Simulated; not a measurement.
**BSi2N2H9: nudged elastic band**

The run: nudged elastic band of BSi2N2H9, SMILES NB(N)[SiH2][SiH3]. Method and program: RKS PBE0/6-31G*.

One setting was made poor on purpose. It belongs to a series of runs on one base structure; here: band between the two ends. Figures and captions count atoms from 1; the log counts them from 0 in places.

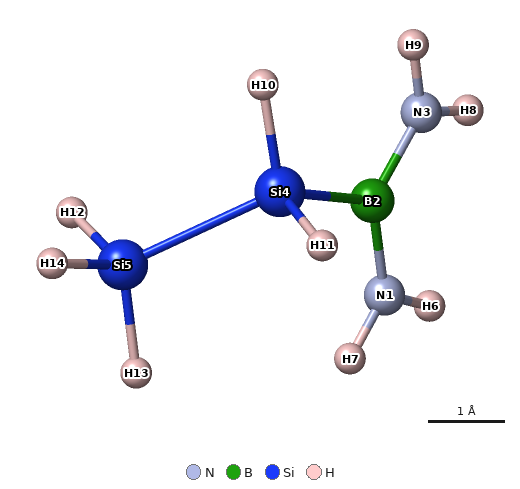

*The starting structure (ball-and-stick view, seen at a tilt; atoms are numbered from 1 in the order of the input).*

Bond lengths as drawn: B–N 1.41 Å, B–Si 2.03 Å, H–N 1.01 Å, H–Si 1.49 to 1.50 Å and Si–Si 2.34 Å.

### Input
```yaml
crystal:
  periodic: [false, false, false]
  atoms:
    - { symbol: "N", position_ang: [-1.623539, 0.814721, -0.682698] }
    - { symbol: B, position_ang: [-0.838365, -0.359509, -0.762224] }
    - { symbol: "N", position_ang: [-0.859018, -1.19787, -1.90005] }
    - { symbol: Si, position_ang: [0.376224, -0.839329, 0.796511] }
    - { symbol: Si, position_ang: [1.691525, 0.994447, 1.417472] }
    - { symbol: H, position_ang: [-2.258216, 1.117291, -1.408144] }
    - { symbol: H, position_ang: [-1.618245, 1.42507, 0.117979] }
    - { symbol: H, position_ang: [-1.425882, -1.026024, -2.718511] }
    - { symbol: H, position_ang: [-0.303467, -2.033982, -1.969967] }
    - { symbol: H, position_ang: [1.288679, -1.981621, 0.468281] }
    - { symbol: H, position_ang: [-0.392713, -1.257518, 2.01196] }
    - { symbol: H, position_ang: [2.554463, 1.444779, 0.285629] }
    - { symbol: H, position_ang: [0.817125, 2.150441, 1.786206] }
    - { symbol: H, position_ang: [2.57853, 0.719804, 2.586357] }
basis:
  gaussian: { orbitals: "6-31G*" }
hamiltonian:
  xc: pbe0
neb:
  order_check: false
  images: 7
  f_tol: 0.03
  max_iterations: 60
  initial_path: linear
  final_atoms:
    - { symbol: "N", position_ang: [-1.73960548, 0.73058013, -0.45803076] }
    - { symbol: B, position_ang: [-0.87606508, -0.3595739, -0.71785462] }
    - { symbol: "N", position_ang: [-0.94264743, -1.09509752, -1.92286413] }
    - { symbol: Si, position_ang: [0.51836927, -0.86946016, 0.67086656] }
    - { symbol: Si, position_ang: [1.73418547, 1.00826022, 1.35900334] }
    - { symbol: H, position_ang: [-2.46294571, 1.03773755, -1.09262524] }
    - { symbol: H, position_ang: [-1.707426, 1.26641325, 0.39362882] }
    - { symbol: H, position_ang: [-1.60003728, -0.90357896, -2.66571804] }
    - { symbol: H, position_ang: [-0.33211801, -1.86994932, -2.12118305] }
    - { symbol: H, position_ang: [1.48307694, -1.8893516, 0.14720936] }
    - { symbol: H, position_ang: [-0.09225723, -1.46843395, 1.90073793] }
    - { symbol: H, position_ang: [2.75225105, 0.70285226, 2.40704053] }
    - { symbol: H, position_ang: [2.4418713, 1.63966805, 0.20613263] }
    - { symbol: H, position_ang: [0.81044921, 2.04063397, 1.92245768] }
```

Run on 2 threads of Arm Neoverse V1, 24 GiB of memory available, shared host.

Run as:
```bash
dft run input.yaml --threads 2 --pin off --max-ram 3072MiB --backend cpu --events-out ev --progress --plain --runs-dir out
```

### Log
```
Engine: dft, aarch64-unknown-linux-gnu
Functional definition: PBE0
  parameter a = 0.25
  parameter kappa = 0.804
  parameter beta = 0.06672455060314922
  exchange = (1 - a)*pbe_x(kappa = kappa, mu = beta*pi^2/3) + a*exact_x
  correlation = pbe_c(beta = beta)
1140 factors; integrals over basis functions are off by at most 5.8e-4 eV
mean field evaluation 1: about -19540.6436 eV, gradient 6.1e1 eV
mean field evaluation 2: about -19536.3720 eV, gradient 7.4e1 eV
mean field evaluation 4: about -19547.8723 eV, gradient 1.7e0 eV
mean field evaluation 8: about -19547.9002 eV, gradient 8.5e-2 eV
mean field evaluation 16: about -19547.9002 eV, gradient 4.0e-5 eV
mean field -19547.90024163 eV, -718.3720838373 hartree, gradient 4.0e-5 eV, S^2 0.000000; 0 other end points of the search recorded, 0 dependent functions left out
the calculation of the forces begins
reference -19547.90027191 eV, -718.3720849499 hartree; 28, 28 occupied and 73, 73 virtual orbitals, 1140 factors
1140 factors; integrals over basis functions are off by at most 5.4e-4 eV
mean field evaluation 32: about -19547.9003 eV, gradient 3.9e-5 eV
mean field -19547.90034836 eV, -718.3720877594 hartree, gradient 3.9e-5 eV, S^2 0.000000; 0 other end points of the search recorded, 0 dependent functions left out
[... from here on the field's lines of each further geometry are left out, up to the last ...]
NEB iter   1: max|band force component| = 4.507e1 eV/Å  barrier→ = 20.4003 eV  barrier← = 20.4004 eV  Δτ_max = 0.1980 Å  (220 SCF iters)
NEB iter   2: max|band force component| = 1.533e1 eV/Å  barrier→ = 6.5055 eV  barrier← = 6.5056 eV  Δτ_max = 0.1989 Å  (190 SCF iters)
NEB iter   3: max|band force component| = 7.321e0 eV/Å  barrier→ = 2.5920 eV  barrier← = 2.5921 eV  Δτ_max = 0.1995 Å  (196 SCF iters)
NEB iter   4: max|band force component| = 2.626e0 eV/Å  barrier→ = 0.6948 eV  barrier← = 0.6949 eV  Δτ_max = 0.2000 Å  (193 SCF iters)
NEB iter   5: max|band force component| = 7.478e-1 eV/Å  barrier→ = 0.1773 eV  barrier← = 0.1774 eV  Δτ_max = 0.1024 Å  (191 SCF iters)
NEB iter   6: max|band force component| = 4.324e-1 eV/Å  barrier→ = 0.0808 eV  barrier← = 0.0810 eV  CI = image 4  Δτ_max = 0.0266 Å  (188 SCF iters)
NEB iter   7: max|band force component| = 2.340e-1 eV/Å  barrier→ = 0.0688 eV  barrier← = 0.0689 eV  CI = image 4  Δτ_max = 0.0423 Å  (170 SCF iters)
NEB iter   8: max|band force component| = 3.578e-2 eV/Å  barrier→ = 0.0620 eV  barrier← = 0.0621 eV  CI = image 4  Δτ_max = 0.0310 Å  (166 SCF iters)
NEB iter   9: max|band force component| = 4.800e-2 eV/Å  barrier→ = 0.0606 eV  barrier← = 0.0607 eV  CI = image 4  Δτ_max = 0.0155 Å  (160 SCF iters)
NEB iter  10: max|band force component| = 4.496e-2 eV/Å  barrier→ = 0.0602 eV  barrier← = 0.0603 eV  CI = image 4  Δτ_max = 0.0155 Å  (151 SCF iters)
NEB iter  11: max|band force component| = 3.423e-2 eV/Å  barrier→ = 0.0600 eV  barrier← = 0.0601 eV  CI = image 4  Δτ_max = 0.0198 Å  (154 SCF iters)
the calculation of the forces begins
reference -19547.89139836 eV, -718.3717588531 hartree; 28, 28 occupied and 73, 73 virtual orbitals, 1140 factors
1140 factors; integrals over basis functions are off by at most 7.5e-4 eV
mean field evaluation 736: about -19536.4581 eV, gradient 7.4e1 eV
mean field -19547.84038056 eV, -718.3698839836 hartree, gradient 2.0e-5 eV, S^2 0.000000; 1 other end points of the search recorded, 0 dependent functions left out
the calculation of the forces begins
reference -19547.84041121 eV, -718.3698851098 hartree; 28, 28 occupied and 73, 73 virtual orbitals, 1140 factors
NEB iter  12: max|band force component| = 2.388e-2 eV/Å  barrier→ = 0.0599 eV  barrier← = 0.0600 eV  CI = image 4  Δτ_max = 0.0000 Å  (339 SCF iters)
```

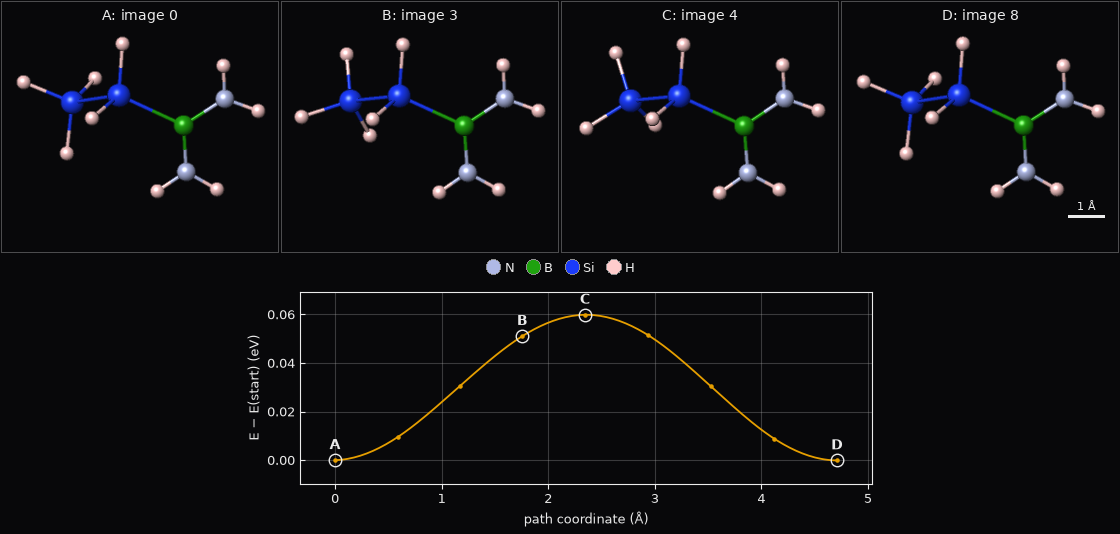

*Images of the last band (counted from 0; ball-and-stick, seen at an oblique angle) above the energy along the path; the line is a cubic interpolation that uses the forces.*

The highest image is number 4, 0.060 eV above the start and 0.060 eV above the end (the climbing image); start and end have the same energy. The path is 4.71 Å long. The band converged in 12 iterations.

```
Total energy: -19547.84041121 eV, -718.3698851098 hartree
Atom 0 at    -1.867093     0.674179    -0.270484 Å, force    -0.006661     0.005435    -0.003198 eV/Å
Atom 1 at    -0.967273    -0.355078    -0.632140 Å, force     0.002897    -0.004029     0.000911 eV/Å
Atom 2 at    -1.111750    -1.078774    -1.837982 Å, force    -0.009072     0.000703    -0.011246 eV/Å
Atom 3 at     0.582915    -0.829005     0.597079 Å, force     0.005981     0.006446     0.000081 eV/Å
Atom 4 at     1.901101     1.025743     1.200513 Å, force    -0.011447    -0.005780    -0.004214 eV/Å
Atom 5 at    -2.654703     0.954017    -0.837783 Å, force     0.002391    -0.001076     0.003045 eV/Å
Atom 6 at    -1.775790     1.216946     0.572005 Å, force     0.004474    -0.003763     0.001046 eV/Å
Atom 7 at    -1.853364    -0.918343    -2.505342 Å, force     0.003863    -0.002000     0.002289 eV/Å
Atom 8 at    -0.484141    -1.816575    -2.110700 Å, force     0.004523     0.002329     0.008430 eV/Å
Atom 9 at     1.488493    -1.835939    -0.044438 Å, force    -0.003569    -0.003340    -0.001554 eV/Å
Atom 10 at     0.115506    -1.459632     1.872582 Å, force    -0.000876    -0.000827    -0.000352 eV/Å
Atom 11 at     3.322836     0.862976     0.776325 Å, force     0.002944    -0.000657     0.000396 eV/Å
Atom 12 at     1.394829     2.282885     0.571782 Å, force     0.001534     0.003734     0.002067 eV/Å
Atom 13 at     1.895536     1.247301     2.677384 Å, force     0.003018     0.002824     0.002299 eV/Å
Dipole moment:    -0.490451     0.043142    -0.384343 e Å
this run last wrote the band of iteration 12 to [file]
```

### The last band as extended XYZ (Å, eV, eV/Å)
```
14
Properties=species:S:1:pos:R:3:forces:R:3 image=0 energy=-19547.90024
N    -1.6235    0.8147   -0.6827   -0.0021   0.0052  -0.0002
B    -0.8384   -0.3595   -0.7622    0.0034  -0.0087  -0.0019
N    -0.8590   -1.1979   -1.9001   -0.0035  -0.0026   0.0025
Si    0.3762   -0.8393    0.7965    0.0010   0.0004  -0.0062
Si    1.6915    0.9944    1.4175   -0.0003   0.0004   0.0059
H    -2.2582    1.1173   -1.4081    0.0043   0.0003   0.0009
H    -1.6182    1.4251    0.1180    0.0006  -0.0035  -0.0062
H    -1.4259   -1.0260   -2.7185   -0.0033   0.0047   0.0018
H    -0.3035   -2.0340   -1.9700    0.0034   0.0022   0.0055
H     1.2887   -1.9816    0.4683   -0.0027   0.0013  -0.0037
H    -0.3927   -1.2575    2.0120    0.0014  -0.0014   0.0025
H     2.5545    1.4448    0.2856   -0.0006   0.0001  -0.0024
H     0.8171    2.1504    1.7862   -0.0026   0.0035   0.0007
H     2.5785    0.7198    2.5864    0.0009  -0.0019   0.0005
14
Properties=species:S:1:pos:R:3:forces:R:3 image=1 energy=-19547.89078
N    -1.6890    0.7872   -0.5879    0.0046   0.0015  -0.0021
B    -0.8673   -0.3535   -0.7437   -0.0086  -0.0039  -0.0010
N    -0.9338   -1.1707   -1.8950    0.0024  -0.0011   0.0006
Si    0.4429   -0.8354    0.7348   -0.0055   0.0015   0.0103
Si    1.7446    1.0014    1.3841    0.0026  -0.0083  -0.0058
H    -2.3815    1.0780   -1.2634    0.0041   0.0029  -0.0038
H    -1.6478    1.3870    0.2194    0.0034   0.0014  -0.0028
H    -1.5608   -1.0041   -2.6694    0.0023  -0.0004  -0.0016
H    -0.3524   -1.9824   -2.0205   -0.0012  -0.0020   0.0019
H     1.3704   -1.9392    0.3262    0.0016   0.0054   0.0062
H    -0.2599   -1.3223    1.9650   -0.0057   0.0010  -0.0038
H     2.8026    1.2954    0.3732   -0.0052   0.0140  -0.0122
H     0.9016    2.2308    1.5054   -0.0097  -0.0070   0.0127
H     2.4174    0.7984    2.7007    0.0151  -0.0050   0.0015
14
Properties=species:S:1:pos:R:3:forces:R:3 image=2 energy=-19547.86969
N    -1.7679    0.7433   -0.4840   -0.0037   0.0014  -0.0139
B    -0.9018   -0.3508   -0.7136    0.0101  -0.0080   0.0024
N    -0.9837   -1.1313   -1.8893   -0.0129   0.0062  -0.0102
Si    0.4899   -0.8284    0.6911   -0.0256   0.0049   0.0056
Si    1.8057    1.0075    1.3312    0.0138  -0.0175  -0.0070
H    -2.4977    1.0241   -1.1235    0.0033   0.0058   0.0005
H    -1.7161    1.3244    0.3362    0.0074   0.0006  -0.0002
H    -1.6542   -0.9664   -2.6270    0.0073  -0.0059   0.0000
H    -0.3779   -1.9142   -2.0698    0.0045  -0.0008   0.0108
H     1.4099   -1.9124    0.2177    0.0077   0.0085   0.0100
H    -0.1512   -1.3535    1.9390   -0.0072   0.0014   0.0013
H     3.0215    1.1243    0.4730   -0.0060   0.0192  -0.0123
H     1.0500    2.2906    1.1977   -0.0158  -0.0090   0.0166
H     2.2606    0.9138    2.7500    0.0172  -0.0068  -0.0036
14
Properties=species:S:1:pos:R:3:forces:R:3 image=3 energy=-19547.84914
N    -1.8224    0.7078   -0.3783   -0.0036   0.0011  -0.0098
B    -0.9351   -0.3523   -0.6761    0.0047  -0.0028  -0.0038
N    -1.0473   -1.1028   -1.8689   -0.0104   0.0007  -0.0117
Si    0.5370   -0.8294    0.6443   -0.0101   0.0042   0.0088
Si    1.8556    1.0150    1.2705    0.0062   0.0000  -0.0084
H    -2.5821    0.9883   -0.9821    0.0022   0.0035   0.0020
H    -1.7493    1.2719    0.4520    0.0058  -0.0013  -0.0007
H    -1.7557   -0.9395   -2.5708    0.0060  -0.0039   0.0024
H    -0.4292   -1.8633   -2.0972    0.0050   0.0019   0.0117
H     1.4533   -1.8778    0.0906    0.0027   0.0024   0.0049
H    -0.0234   -1.4069    1.9075   -0.0057   0.0012   0.0011
H     3.1949    0.9814    0.6126    0.0009   0.0059  -0.0113
H     1.2102    2.3049    0.8793   -0.0149  -0.0009   0.0122
H     2.0807    1.0734    2.7453    0.0110  -0.0119   0.0026
14
Properties=species:S:1:pos:R:3:forces:R:3 image=4 energy=-19547.84038
N    -1.8671    0.6742   -0.2705   -0.0067   0.0054  -0.0032
B    -0.9673   -0.3551   -0.6321    0.0029  -0.0040   0.0009
N    -1.1118   -1.0788   -1.8380   -0.0091   0.0007  -0.0112
Si    0.5829   -0.8290    0.5971    0.0060   0.0064   0.0001
Si    1.9011    1.0257    1.2005   -0.0114  -0.0058  -0.0042
H    -2.6547    0.9540   -0.8378    0.0024  -0.0011   0.0030
H    -1.7758    1.2169    0.5720    0.0045  -0.0038   0.0010
H    -1.8534   -0.9183   -2.5053    0.0039  -0.0020   0.0023
H    -0.4841   -1.8166   -2.1107    0.0045   0.0023   0.0084
H     1.4885   -1.8359   -0.0444   -0.0036  -0.0033  -0.0016
H     0.1155   -1.4596    1.8726   -0.0009  -0.0008  -0.0004
H     3.3228    0.8630    0.7763    0.0029  -0.0007   0.0004
H     1.3948    2.2829    0.5718    0.0015   0.0037   0.0021
H     1.8955    1.2473    2.6774    0.0030   0.0028   0.0023
14
Properties=species:S:1:pos:R:3:forces:R:3 image=5 energy=-19547.84872
N    -1.8927    0.6435   -0.1603   -0.0058   0.0013  -0.0024
B    -0.9919   -0.3608   -0.5848   -0.0010  -0.0045  -0.0053
N    -1.1771   -1.0571   -1.8014   -0.0139   0.0045  -0.0088
Si    0.6316   -0.8337    0.5455   -0.0109   0.0037   0.0010
Si    1.9321    1.0366    1.1293    0.0153   0.0016  -0.0084
H    -2.7076    0.9216   -0.6886    0.0008   0.0004   0.0080
H    -1.7807    1.1629    0.6942    0.0054  -0.0066   0.0054
H    -1.9503   -0.8938   -2.4313    0.0050  -0.0028   0.0029
H    -0.5487   -1.7751   -2.1213    0.0042   0.0058   0.0100
H     1.5159   -1.7980   -0.1854    0.0058   0.0073  -0.0032
H     0.2604   -1.5162    1.8260    0.0034  -0.0021  -0.0014
H     3.3931    0.7796    0.9655    0.0085  -0.0077   0.0173
H     1.5983    2.2261    0.2904   -0.0001  -0.0038  -0.0150
H     1.7047    1.4350    2.5510   -0.0165   0.0029  -0.0001
14
Properties=species:S:1:pos:R:3:forces:R:3 image=6 energy=-19547.86988
N    -1.8998    0.6151   -0.0497   -0.0053   0.0006  -0.0005
B    -1.0088   -0.3664   -0.5428    0.0060  -0.0054   0.0001
N    -1.2405   -1.0336   -1.7676   -0.0116   0.0051  -0.0050
Si    0.6781   -0.8397    0.4901   -0.0196   0.0005  -0.0098
Si    1.9539    1.0464    1.0590    0.0121  -0.0110   0.0016
H    -2.7448    0.8932   -0.5285    0.0004   0.0010   0.0093
H    -1.7589    1.1038    0.8186    0.0037  -0.0050   0.0061
H    -2.0425   -0.8662   -2.3590    0.0005   0.0000   0.0018
H    -0.6146   -1.7313   -2.1341    0.0024   0.0033   0.0030
H     1.5436   -1.7583   -0.3183    0.0084   0.0093  -0.0029
H     0.3918   -1.5691    1.7667    0.0092   0.0011   0.0002
H     3.4086    0.7308    1.1742   -0.0005   0.0061   0.0209
H     1.8087    2.1366    0.0488    0.0127  -0.0144  -0.0118
H     1.5124    1.6095    2.3713   -0.0182   0.0088  -0.0129
14
Properties=species:S:1:pos:R:3:forces:R:3 image=7 energy=-19547.89137
N    -1.8848    0.5832    0.0630    0.0028  -0.0013   0.0017
B    -1.0155   -0.3760   -0.5077   -0.0028  -0.0001   0.0000
N    -1.3048   -1.0056   -1.7399   -0.0025   0.0016   0.0008
Si    0.7232   -0.8552    0.4311   -0.0076  -0.0017  -0.0064
Si    1.9613    1.0522    0.9937    0.0088   0.0002  -0.0007
H    -2.7586    0.8674   -0.3568    0.0000  -0.0002   0.0048
H    -1.7008    1.0402    0.9406    0.0026  -0.0027   0.0034
H    -2.1355   -0.8252   -2.2859   -0.0016   0.0010   0.0008
H    -0.6916   -1.6841   -2.1599   -0.0012   0.0020  -0.0005
H     1.5779   -1.7274   -0.4377    0.0048   0.0059  -0.0015
H     0.5078   -1.6221    1.6997    0.0052   0.0003  -0.0014
H     3.3665    0.7364    1.3863   -0.0001   0.0006   0.0153
H     2.0153    2.0206   -0.1414    0.0080  -0.0106  -0.0079
H     1.3264    1.7662    2.1437   -0.0162   0.0048  -0.0083
14
Properties=species:S:1:pos:R:3:forces:R:3 image=8 energy=-19547.90035
N    -1.8546    0.5521    0.1695    0.0024   0.0023   0.0026
B    -1.0167   -0.3825   -0.4832   -0.0024  -0.0067   0.0014
N    -1.3764   -0.9770   -1.7139   -0.0025  -0.0007   0.0032
Si    0.7685   -0.8677    0.3599   -0.0021  -0.0008   0.0068
Si    1.9656    1.0574    0.9418    0.0047  -0.0027  -0.0075
H    -2.7587    0.8360   -0.1803   -0.0041   0.0034  -0.0027
H    -1.6159    0.9862    1.0459    0.0038  -0.0016  -0.0046
H    -2.2401   -0.7863   -2.2020   -0.0020   0.0008  -0.0016
H    -0.7880   -1.6402   -2.1897    0.0027  -0.0003  -0.0014
H     1.6174   -1.6899   -0.5611   -0.0002   0.0029  -0.0012
H     0.6088   -1.6768    1.6105    0.0012  -0.0009  -0.0026
H     3.2733    0.7650    1.5995    0.0018   0.0003   0.0038
H     2.2377    1.9018   -0.2588   -0.0006   0.0029  -0.0003
H     1.1664    1.8925    1.8907   -0.0027   0.0012   0.0042
```

### Results in brief

```csv
quantity,value
outcome,converged
"highest image above the start",0.060 eV
"highest image above the end",0.060 eV
wall time,4.8 min (CPU time 9.4 min)
peak memory,0.23 GiB
```

### Remarks

A deliberately poor setting: straight start. Whether the highest image is a saddle point, and of what order, was not checked.
